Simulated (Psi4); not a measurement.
# SiPH₆ (charge +1): field calculation

SiPH₆, charge +1, SMILES [SiH3][PH3+], computed with HF/3-21G, RHF, in an applied electric field (Psi4 1.11).

The geometry comes from this level: GFN2-xTB.

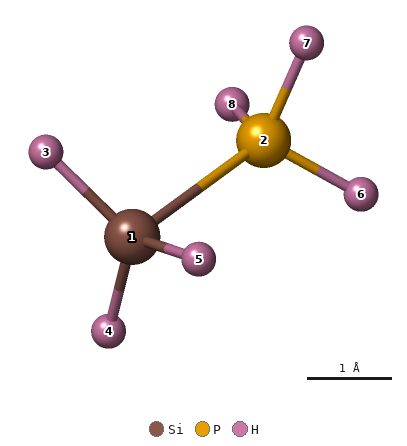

Figure 1. The input geometry (ball-and-stick view, seen at a tilt; atoms are numbered from 1 in the order of the input).

Input (calc.inp):
```
memory 1600 mb

molecule system {
  1 1
  Si    -0.470960     0.566370    -1.099950
  P      0.365010    -0.443380     0.859200
  H     -0.094330    -0.437370    -2.091670
  H     -1.888550     0.663780    -0.763060
  H      0.295360     1.809660    -1.096990
  H      0.210770     0.229090     2.051630
  H      1.715080    -0.712290     0.918170
  H     -0.132380    -1.675860     1.222670
  symmetry c1
  no_reorient
  no_com
}

set basis 3-21G
set scf_type cd
set perturb_h true
set perturb_with dipole
set perturb_dipole [0.0, 0.0, 0.002]
set d_convergence 0.0001
set maxiter 80

e = energy("scf")
```

Command:
```bash
psi4 -i calc.inp -o calc.out -n 1
```

What the program printed:
```
Psi4 1.11 release

   => Loading Basis Set <=

    Name: 3-21G
    Role: ORBITAL
    Keyword: BASIS

         ---------------------------------------------------------
                                   SCF
                              RHF Reference
                        1 Threads,   1525 MiB Core
         ---------------------------------------------------------

  ==> Geometry <==

    Molecular point group: c1
    Full point group: C1

    Geometry (in Angstrom), charge = 1, multiplicity = 1:

       Center              X                  Y                   Z               Mass
    ------------   -----------------  -----------------  -----------------  -----------------
         SI          -0.470960000000     0.566370000000    -1.099950000000    27.976926534650
         P            0.365010000000    -0.443380000000     0.859200000000    30.973761998420
         H           -0.094330000000    -0.437370000000    -2.091670000000     1.007825032230
         H           -1.888550000000     0.663780000000    -0.763060000000     1.007825032230
         H            0.295360000000     1.809660000000    -1.096990000000     1.007825032230
         H            0.210770000000     0.229090000000     2.051630000000     1.007825032230
         H            1.715080000000    -0.712290000000     0.918170000000     1.007825032230
         H           -0.132380000000    -1.675860000000     1.222670000000     1.007825032230

  Running in c1 symmetry.

  Rotational constants: A =      1.57386  B =      0.16270  C =      0.16270 [cm^-1]
  Rotational constants: A =  47183.07935  B =   4877.69508  C =   4877.50860 [MHz]
  Nuclear repulsion =   97.132203012980199

  Charge       = 1
  Multiplicity = 1
  Electrons    = 34
  Nalpha       = 17
  Nbeta        = 17

  ==> Algorithm <==

  SCF Algorithm Type is CD.
  DIIS enabled.
  MOM disabled.
  Fractional occupation disabled.
  Guess Type is SAD.
  Energy threshold   = 1.00e-06
  Density threshold  = 1.00e-04
  Integral threshold = 1.00e-12

  ==> Primary Basis <==

  Basis Set: 3-21G
    Blend: 3-21G
    Number of shells: 26
    Number of basis functions: 38
    Number of Cartesian functions: 38
    Spherical Harmonics?: false
    Max angular momentum: 1

  ==> Integral Setup <==

  ==> CDJK: Cholesky-decomposed J/K Matrices <==

    J tasked:                     Yes
    K tasked:                     Yes
    wK tasked:                     No
    Integrals threads:              1
    Memory [MiB]:                1144
    Algorithm:                   Core
    Integral Cache:              NONE
    Schwarz Cutoff:             1E-12
    Cholesky tolerance:      1.00E-04
    No. Cholesky vectors:         153

  Perturbing V by 0.002000 mu(z).
  Minimum eigenvalue in the overlap matrix is 1.4476627427E-02.
  Reciprocal condition number of the overlap matrix is 3.8548432836E-03.
    Using symmetric orthogonalization.

  ==> Pre-Iterations <==

  SCF Guess: Superposition of Atomic Densities via on-the-fly atomic UHF (no occupation information).

   -------------------------
    Irrep   Nso     Nmo
   -------------------------
     A         38      38
   -------------------------
    Total      38      38
   -------------------------

  ==> Iterations <==

                        Total Energy        Delta E     RMS |[F,P]|

   @RHF iter SAD:  -629.39039790709910   -6.29390e+02   0.00000e+00
   @RHF iter   1:  -629.54443356942102   -1.54036e-01   4.58405e-03 ADIIS/DIIS
   @RHF iter   2:  -629.57554692419671   -3.11134e-02   1.04433e-03 ADIIS/DIIS
   @RHF iter   3:  -629.57745925737913   -1.91233e-03   2.97889e-04 ADIIS/DIIS
   @RHF iter   4:  -629.57761131219695   -1.52055e-04   7.34393e-05 DIIS
   @RHF iter   5:  -629.57762557872479   -1.42665e-05   8.81465e-06 DIIS
   @RHF iter   6:  -629.57762575322340   -1.74499e-07   1.48049e-06 DIIS
  Energy and wave function converged.

  ==> Post-Iterations <==

    Orbital Energies [Eh]
    ---------------------

    Doubly Occupied:

       1A    -79.636850     2A    -68.522006     3A     -7.719482
       4A     -6.338262     5A     -5.604439     6A     -5.604190
       7A     -5.604187     8A     -4.433112     9A     -4.432753
      10A     -4.432744    11A     -1.146806    12A     -0.947286
      13A     -0.785288    14A     -0.784710    15A     -0.700672
      16A     -0.699738    17A     -0.685995

    Virtual:

      18A     -0.090135    19A     -0.051381    20A     -0.051158
      21A      0.033343    22A      0.034664    23A      0.052143
      24A      0.076854    25A      0.266375    26A      0.281298
      27A      0.281616    28A      0.338526    29A      0.383426
      30A      0.383665    31A      0.403161    32A      0.637151
      33A      1.011227    34A      1.047728    35A      1.048626
      36A      1.141034    37A      1.177298    38A      1.178369

    Final Occupation by Irrep:
              A
    DOCC [    17 ]
    NA   [    17 ]
    NB   [    17 ]

  @RHF Final Energy:  -629.57762575322340

   => Energetics <=

    Nuclear Repulsion Energy =             97.1322030129801988
    One-Electron Energy =               -1057.2625475202421512
    Two-Electron Energy =                 330.5527187540384944
    Total Energy =                       -629.5776257532234013

Computation Completed

Properties will be evaluated at   0.000000,   0.000000,   0.000000 [a0]

Properties computed using the SCF density matrix

 Multipole Moments:

 ------------------------------------------------------------------------------------
     Multipole            Electronic (a.u.)      Nuclear  (a.u.)        Total (a.u.)
 ------------------------------------------------------------------------------------

 L = 1.  Multiply by 2.5417464519 to convert [e a0] to [Debye]
 Dipole X            :          1.9838907           -1.9130453            0.0708454
 Dipole Y            :         -2.2746236            2.1835596           -0.0910639
 Dipole Z            :          4.3926589           -4.2907177            0.1019413
 Magnitude           :                                                    0.1539602

 ------------------------------------------------------------------------------------

	total time  =          0 seconds =       0.00 minutes

    Psi4 run time: 0:00:00.49
```

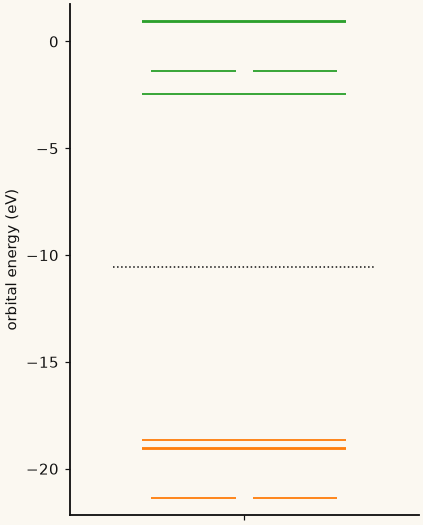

Figure 2. Orbital energies near the frontier; the dotted line parts filled from empty levels, and levels within 0.02 eV of each other stand side by side. Highest filled −18.67 eV, lowest empty −2.45 eV, 16.22 eV apart.

Summary:

- outcome: converged
- total energy: −629.577626 hartree
- basis functions: 38
- HOMO: −18.67 eV
- LUMO: −2.45 eV
- hardware: 1 thread of Intel Xeon (Granite Rapids), 64 GiB of memory available, shared host
- wall time: 1.3 s
- peak memory: 0.18 GiB

Remarks:

Settings chosen away from the usual ones: d_convergence set to 0.0001. These settings are looser than, or depart from, a standard set-up, so the numbers are not reference values for this system.
